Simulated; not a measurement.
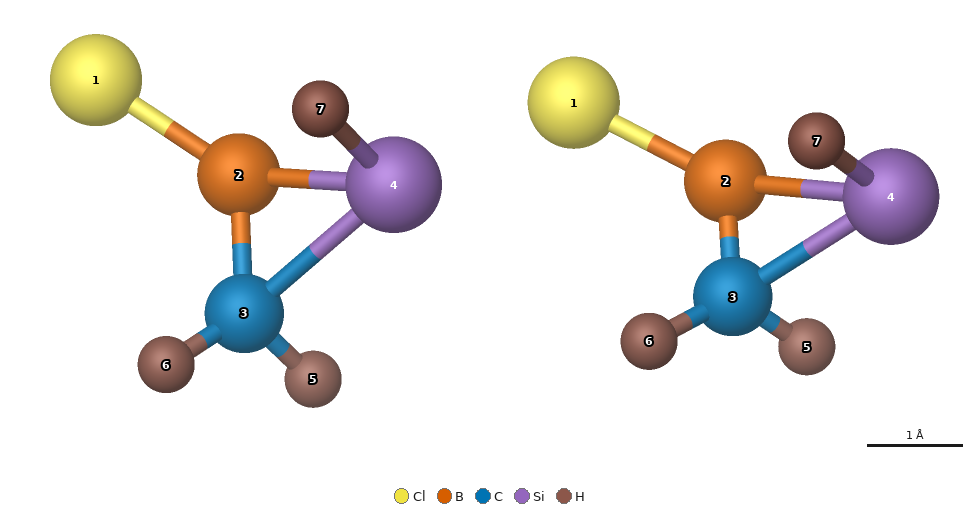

Two geometries of CH3BClSi (charge −1), drawn at one scale. One is the start of a relaxation, the other its converged end. Style: ball-and-stick. Shown at a tilt.

Method: RKS PBE-D4/def2-SVPD. Set-up: force threshold 0.03 eV/Å; at most 250 steps.

Which geometry has the lower energy?

Answer. The left one is the relaxed one. The energy falls by 32.9 kcal/mol in 7 geometry steps. Largest force component: 7.6 eV/Å at the start, 0.017 eV/Å at the end. H5 moves most after the best rigid fit: 0.35 Å. By element the largest moves are H 0.35 Å, Cl 0.31 Å, C 0.19 Å, Si 0.15 Å, B 0.10 Å. Near-neighbour distances that change, for instance: B2–C3 1.306 → 1.501 Å, B2–Si4 2.092 → 1.959 Å, C3–Si4 2.082 → 2.200 Å, Si4–H7 1.494 → 1.561 Å. Among the angles between lasting bonds that change: Si4–C3–H5 78.1° → 93.1°, H5–C3–H6 125.1° → 112.1°, B2–C3–Si4 72.2° → 60.5°.

Cost: the run behind this (7 atoms in its input) took 25 s of wall time on 2 threads of Intel Xeon Platinum 8259CL. The command was `dft run in.yaml --threads 2 --pin off --events-out ev --progress --plain --max-ram 4352MiB`. The host was shared, so the time is rough. The program was a development build.
